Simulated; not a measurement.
**From HSE06 to G0W0: ZrSe2/ZrSe2 (1T multilayer)**

How far does one-shot GW move the HSE06 gap of ZrSe2/ZrSe2 (1T multilayer)?

Method: HSE06, then G0W0 on it, plane waves, PAW, in the unnamed code.

## Step 1: The starting structure

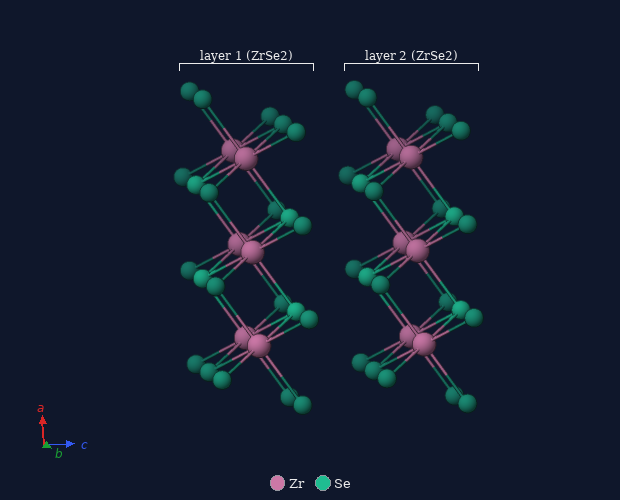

Start, viewed from the side, with the c axis across the page; zirconium pink, selenium teal. 2×1×1 cells are drawn. Some periodic images of atoms are drawn too.

The cell holds 6 atoms: 2 Zr and 4 Se. Cell: a = 3.713 Å, b = 3.713 Å, c = 41.400 Å, α = 90.0°, β = 90.0°, γ = 120.0°. Regions: layer 1 (ZrSe2), 3 atoms (1 Zr and 2 Se); layer 2 (ZrSe2), 3 atoms (1 Zr and 2 Se). Vacuum lies along c.

As a file:

```cif
data_structure
_symmetry_space_group_name_H-M 'P 1'
_symmetry_Int_Tables_number 1
_cell_length_a 3.7126
_cell_length_b 3.7126
_cell_length_c 41.4000
_cell_angle_alpha 90.000
_cell_angle_beta 90.000
_cell_angle_gamma 120.000
_cell_volume 494.19
loop_
_atom_site_label
_atom_site_type_symbol
_atom_site_fract_x
_atom_site_fract_y
_atom_site_fract_z
_atom_site_occupancy
Zr1 Zr 0.00000 0.00000 0.42813 1
Se2 Se 0.33333 0.66667 0.46612 1
Se3 Se 0.66667 0.33333 0.39034 1
Zr4 Zr 0.00000 0.00000 0.57187 1
Se5 Se 0.33333 0.66667 0.60966 1
Se6 Se 0.66667 0.33333 0.53388 1
```

The structure was relaxed with LDA. The runs that relaxed it are not among those shown. The Coulomb interaction is cut off across the vacuum.

## Step 2: The starting point: HSE06

The screened hybrid is the usual rung above semilocal functionals: a quarter of exact exchange, cut off beyond a few ångström.

This step: DFT, HSE06, plane waves, PAW; PAW set soft_1.

input.yaml reads:

```yaml
crystal:
  lattice:
    - [3.7126241146, 0.0, 0.0]
    - [-1.8563120573, 3.2152267979, 0.0]
    - [0.0, 0.0, 41.4]
  atoms:
    - { symbol: Zr, position: [0.0, 0.0, 0.4281342289] }
    - { symbol: Se, position: [0.3333333333, 0.6666666667, 0.4661160946] }
    - { symbol: Se, position: [0.6666666667, 0.3333333333, 0.39033827] }
    - { symbol: Zr, position: [0.0, 0.0, 0.5718657711] }
    - { symbol: Se, position: [0.3333333333, 0.6666666667, 0.60966173] }
    - { symbol: Se, position: [0.6666666667, 0.3333333333, 0.5338839054] }
  periodic: [true, true, false]
kpoints:
  mp_grid: { grid: [6, 6, 1] }
  band_path:
    path: [[0.0, 0.0, 0.0], [0.5, 0.0, 0.0], [0.3333333333, 0.3333333333, 0.0]]
    npoints: 1
hamiltonian:
  xc: hse06
  pseudopotentials: { kind: paw, paw: { folder: soft_1 } }
scf:
  occupations: { method: fixed }
  n_extra_bands: 6
output:
  eigenvalues: true
```

On the command line:

```bash
> dft run input.yaml --threads 4 --pin off --max-ram 17510MiB --backend cpu --events-out ev --progress --plain --runs-dir out
```

Numbers of over 12 decimals in the logs are rounded to 6 here.

Log:

```text
scf.n_extra_bands = 6 over 44 filled bands (N_el = 88.0): the run solves 50 bands
Engine: dft, aarch64-unknown-linux-gnu
Pseudopotentials: kind: paw
Pseudopotential: Zr, paw, valence charge 12, recommended cutoff 420 eV (normal), soft_1/Zr.paw
Pseudopotential: Se, paw, valence charge 16, recommended cutoff 420 eV (normal), soft_1/Se.paw
Functional definition: HSE06
  parameter a = 0.25
  parameter omega = 0.11/bohr
  exchange = pbe_x - a*pbe_x_sr(omega) + a*exact_x_sr(omega)
  correlation = pbe_c
davidson cushion auto → on  (no smearing: the cushion is to keep the highest requested band from converging to the state above it; pin scf.eigensolver.cushion to override)
Crystal: 6 atoms, lattice volume = 494.189 Å³
Basis set: ecut = 420 eV, 9715 PW (Γ)
Bands: 50, of which v1, the nominal top of the filled ones, is band 44 counted from 1 (43 counted from 0)
Symmetry: 12 space group operations
Space group: P-3m1 (ITA 164), of the structure as read, at distance tolerance 7.9e-5 Å
k-points: 7 of 36
Non-local potential: Zr, projectors of the file, l = 0: 3, l = 1: 2, l = 2: 2, l = 3: 1
Non-local potential: Se, projectors of the file, l = 0: 2, l = 1: 2, l = 2: 3, l = 3: 1
PAW form: soft (Blöchl's): semilocal exchange-correlation on the pseudo side does not see the compensation charge
PAW frozen core: Zr, regenerated for the run's functional, and the local potential with it (the file was generated under x = pbe(κ = 0.804, μ = 0.219515), c = pbe(β = 0.066725))
PAW frozen core: Se, regenerated for the run's functional, and the local potential with it (the file was generated under x = pbe(κ = 0.804, μ = 0.219515), c = pbe(β = 0.066725))
PAW one-centre angular grid: Zr, 590 points (default); XC on 64 Gauss nodes
PAW one-centre angular grid: Se, 590 points (default); XC on 64 Gauss nodes
Initial density: superposition of atomic densities (neutral atoms: chi_scale 0, normalization atom)
Initial wavefunctions: pseudopotential atomic-orbital guess
Functional: x = pbe(κ = 0.804, μ = 0.219515), c = pbe(β = 0.066725), warm-up for x = pbe(κ = 0.804, μ = 0.219515) + 0.25 (exact − pbe) at short range (hse, ω = 0.207870 Å⁻¹), c = pbe(β = 0.066725); HSE06 as pw.x's `hse` composes it (authors' and Libxc's form: `xc: wpbeh`)
iter 1 solved again at ethr=3.44e-3 eV; its pass at ethr=1.00e-1 eV (dr2=3.02e0 eV) is discarded
SCF iter   1: F=—  HF=-30252.831311 eV  |F-HF|=—  |Δ(HF+E_count)|=         —  Δρ=2.06e-2  dr2=3.08e0  ethr=3.44e-3  ⟨swp⟩=4.3  Hψ=1895  notcnv=0
preconditioner: auto → none  [insulator: Δε(μ)=0.773 eV  Ē_g=7.534 eV  n_scr=80 (ndim 8)  ℏωp=9.4 eV  f_vac=0.693]
SCF iter   2: F=—  HF=-30252.066275 eV  |F-HF|=—  |Δ(HF+E_count)|=   7.65e-1  Δρ=9.27e-3  dr2=6.35e-1  ethr=3.44e-3  ⟨swp⟩=3.0  Hψ=921  notcnv=0
SCF iter   3: F=—  HF=-30252.117065 eV  |F-HF|=—  |Δ(HF+E_count)|=   5.08e-2  Δρ=6.93e-3  dr2=8.66e-1  ethr=7.22e-4  ⟨swp⟩=4.0  Hψ=914  notcnv=0
SCF iter   4: F=—  HF=-30252.000970 eV  |F-HF|=—  |Δ(HF+E_count)|=   1.16e-1  Δρ=3.51e-3  dr2=1.79e-1  ethr=7.22e-4  ⟨swp⟩=3.0  Hψ=834  notcnv=0
SCF iter   5: F=—  HF=-30252.008544 eV  |F-HF|=—  |Δ(HF+E_count)|=   7.57e-3  Δρ=2.72e-3  dr2=2.05e-1  ethr=2.04e-4  ⟨swp⟩=3.9  Hψ=851  notcnv=0
iter 6 solved again at ethr=2.02e-5 eV; its pass at ethr=2.04e-4 eV (dr2=1.77e-2 eV) is discarded
SCF iter   6: F=—  HF=-30251.991743 eV  |F-HF|=—  |Δ(HF+E_count)|=   1.68e-2  Δρ=9.62e-4  dr2=1.73e-2  ethr=2.02e-5  ⟨swp⟩=3.3  Hψ=1573  notcnv=0
SCF iter   7: F=—  HF=-30251.990545 eV  |F-HF|=—  |Δ(HF+E_count)|=   1.20e-3  Δρ=1.70e-4  dr2=7.72e-4  ethr=1.96e-5  ⟨swp⟩=3.0  Hψ=797  notcnv=0
SCF iter   8: F=—  HF=-30251.990576 eV  |F-HF|=—  |Δ(HF+E_count)|=   3.01e-5  Δρ=5.56e-5  dr2=7.39e-6  ethr=8.77e-7  ⟨swp⟩=4.1  Hψ=979  notcnv=0
[...]
SCF 1 stopped early in 9 iterations: F = -30251.990580 eV  dr2 = 1.21e-6
  greatest PAW one-centre occupation: 1.000 electrons in one spin orbital (limit 2), on the Se atom at site 5 (counted from 0), in its partial waves of l = 2
Initial density: handed on by an earlier stage of this run
Initial wavefunctions: those handed on with the density
Functional: x = pbe(κ = 0.804, μ = 0.219515) + 0.25 (exact − pbe) at short range (hse, ω = 0.207870 Å⁻¹), c = pbe(β = 0.066725); HSE06 as pw.x's `hse` composes it (authors' and Libxc's form: `xc: wpbeh`)
Exchange kernel: α = 0.2500, screened, ω = 0.2079 Å⁻¹, Wigner–Seitz truncation, v(0) = 1046.5052 eV·Å³, q-mesh 6×6×1, nearest image of the exchange supercell L = 22.28 Å, pair-density grid 15×15×180, without the augmentation charges, whose exchange is taken in its separable form by FFT convolution over the k-point mesh (sized by the pseudopotential files, 24×24×288 at the most), smooth part of the exact exchange by density-matrix convolution
Frozen-core exchange: fock
[...]
preconditioner: auto → none  [insulator: Δε(μ)=1.073 eV  Ē_g=8.651 eV  n_scr=80 (ndim 8)  ℏωp=9.4 eV  f_vac=0.698]
[...]
SCF iter   4: F=—  HF=-30263.259754 eV  |F-HF|=—  |Δ(HF+E_count)|=   2.41e-2  Δρ=5.41e-4  dr2=2.34e-3  ethr=1.37e-8  ⟨swp⟩=7.1  Hψ=1732  notcnv=0  defer=5
SCF iter   5: F=—  HF=-30263.259326 eV  |F-HF|=—  |Δ(HF+E_count)|=   4.28e-4  Δρ=1.91e-4  dr2=3.36e-4  ethr=1.37e-8  ⟨swp⟩=5.0  Hψ=1350  notcnv=0
SCF iter   6: F=—  HF=-30263.260164 eV  |F-HF|=—  |Δ(HF+E_count)|=   8.39e-4  Δρ=1.31e-4  dr2=3.12e-4  ethr=1.37e-8  ⟨swp⟩=5.4  Hψ=1355  notcnv=0
SCF iter   7: F=-30263.260089 eV  HF=-30263.260102 eV  |F-HF|=1.35e-5  |Δ(HF+E_count)|=   6.21e-5  Δρ=2.68e-5  dr2=2.11e-5  ethr=1.37e-8  ⟨swp⟩=4.0  Hψ=1068  notcnv=0
SCF 2 stopped early in 7 iterations: F = -30263.260089 eV  dr2 = 2.11e-5
hybrid outer 1: dexx = +3.369e-2 eV, tail = 2.79e-4 eV
Exchange kernel: α = 0.2500, screened, ω = 0.2079 Å⁻¹, Wigner–Seitz truncation, v(0) = 1046.5052 eV·Å³, q-mesh 6×6×1, nearest image of the exchange supercell L = 22.28 Å, pair-density grid 15×15×180, without the augmentation charges, whose exchange is taken in its separable form by FFT convolution over the k-point mesh (sized by the pseudopotential files, 24×24×288 at the most), smooth part of the exact exchange by density-matrix convolution
Frozen-core exchange: fock
SCF iter   1: F=—  HF=-30263.260624 eV  |F-HF|=—  |Δ(HF+E_count)|=         —  Δρ=2.87e-5  dr2=4.63e-6  ethr=1.59e-6  ⟨swp⟩=3.3  Hψ=786  notcnv=0
preconditioner: auto → none  [insulator: Δε(μ)=0.883 eV  Ē_g=8.418 eV  n_scr=80 (ndim 8)  ℏωp=9.4 eV  f_vac=0.699]
SCF iter   2: F=—  HF=-30263.260629 eV  |F-HF|=—  |Δ(HF+E_count)|=   5.08e-6  Δρ=2.02e-5  dr2=2.33e-6  ethr=4.73e-9  ⟨swp⟩=4.9  Hψ=1378  notcnv=0
SCF iter   3: F=—  HF=-30263.260628 eV  |F-HF|=—  |Δ(HF+E_count)|=   4.82e-7  Δρ=6.52e-6  dr2=6.32e-7  ethr=2.12e-9  ⟨swp⟩=3.0  Hψ=793  notcnv=0
SCF iter   4: F=—  HF=-30263.260631 eV  |F-HF|=—  |Δ(HF+E_count)|=   2.79e-6  Δρ=5.41e-6  dr2=5.07e-7  ethr=2.68e-10  ⟨swp⟩=6.0  Hψ=1326  notcnv=0
iter 5 solved again at ethr=1.45e-11 eV; its pass at ethr=2.68e-10 eV (dr2=1.28e-8 eV) is discarded
SCF iter   5: F=-30263.260631 eV  HF=-30263.260631 eV  |F-HF|=1.50e-8  |Δ(HF+E_count)|=   1.06e-7  Δρ=9.90e-7  dr2=2.90e-8  ethr=1.45e-11  ⟨swp⟩=2.9  Hψ=1672  notcnv=0
SCF 3 converged in 5 iterations: F = -30263.260631 eV  dr2 = 2.90e-8
hybrid outer 2: dexx = +3.517e-6 eV, tail = 1.28e-7 eV, Δε = 5.66e-3 eV (about 2.12e-4 eV left of the loop's levels)
NSCF: frozen V_eff on 3 k-points
hybrid SCF converged: 2 outer / 12 inner (+9 warm-up), last move |dexx| = 3.52e-6 eV, tail = 1.28e-7 eV
Stability not checked: this state was not tested for a lower state beside it, because the functional holds exact exchange (a hybrid, or Hartree-Fock), whose exchange loop this test does not read (fock_operator; see scf.lower_state_search)
Free energy (F): -30263.260631 eV
Frozen-core exchange: fock
Harris-Foulkes:  -30263.260631 eV  (|F-HF|=1.50e-8)
Internal energy: -30263.260631 eV  (E = F + TS)
E sigma→0 (E₀):  -30263.260631 eV
Fermi energy:    -5.957923 eV
--- Per-component energies (eV) ---
  E_band       = -3298.140205
  E_kinetic    = 1075.855280
  E_local      = -396885.598766  (includes V_loc(G=0)·N_el)
  E_nonlocal   = -1280.349132
  E_hartree    = 197848.034191
  E_xc         = -527.290410
  E_vxc        = -585.977892  (∫ρ·V_xc dr)
  E_exx        = -336.539377  (= α·E_x^exact, valence–valence)
  E_paw        = -14238.477343  (= ΣΔE_a)
  E_vpaw       = -645.043610  (= ΣTr[D̂ρ^β])
  E_aug_tail   = -0.001551  (compensation charges beyond the density's cutoff)
  E_ewald      = 184086.178567
  E_core_change = -5.072091  (= ΣΔE_core)
  E_smearing   = -0.000000  (= −TS)
  E_closure    = 0.000000  (closes the sum)
  Σ components = -30263.260631   (vs F -30263.260631, Δ=-7.28e-12)
--- Band table (eV; the first three rows and the last of 7) ---
  k-point 0: bands = [... 40 lower, -6.1139, -6.1139, -5.9579, -5.9579, -4.1832, -4.1832, -4.1587, -4.1587, ... 2 higher]
  k-point 1: bands = [... 40 lower, -7.1764, -6.8719, -6.6782, -6.4641, -4.2544, -4.2471, -3.3189, -3.3025, ... 2 higher]
  k-point 2: bands = [... 40 lower, -7.7856, -7.4024, -7.1651, -7.0773, -4.8369, -4.7330, -2.6015, -2.5236, ... 2 higher]
  k-point 6: bands = [... 40 lower, -8.6318, -8.4033, -8.4033, -8.1898, -3.2529, -3.2036, -2.8026, -2.8026, ... 2 higher]
  the weakly bound empty levels are not read free of the cell's end (exact_exchange)
```

It took 2.4 min on 4 threads of Arm Neoverse V2, shared host; peak memory 8.7 GiB.

Numbers from this step:

```yaml
gap: 0.8830 eV
valence_top_at: Γ
conduction_bottom_at: M
least_direct_gap: 1.775 eV
cell_height: 41.4 Å
thickness_between_outer_atoms: 9.080 Å
ionisation_potential_top_face: 5.958 eV
electron_affinity_top_face: 5.075 eV
exact_exchange_fraction: 0.25
```

The gap is indirect, with the least direct gap 0.89 eV higher.

(Part 1 of 2 ends here.)

[Paths, hosts, dates, memory and timing lines, banners, echoed tables and standing remarks are left out of the program output.]

[Logs are printed without paths, hosts, clocks, repeated set-up lines and the standing remarks that a program may print on its own settings, such as how far it seeks lower states.]

[Runs of the session that timed out or met a known fault of the program may be left out.]

[Cells called generated may have been cut or substituted from an entry of the Crystallography Open Database or the Materials Project.]

[Hosts, paths, dates, database ids (printed as entryN), source tags and the programs' standing remarks are cut or masked in the printed files.]
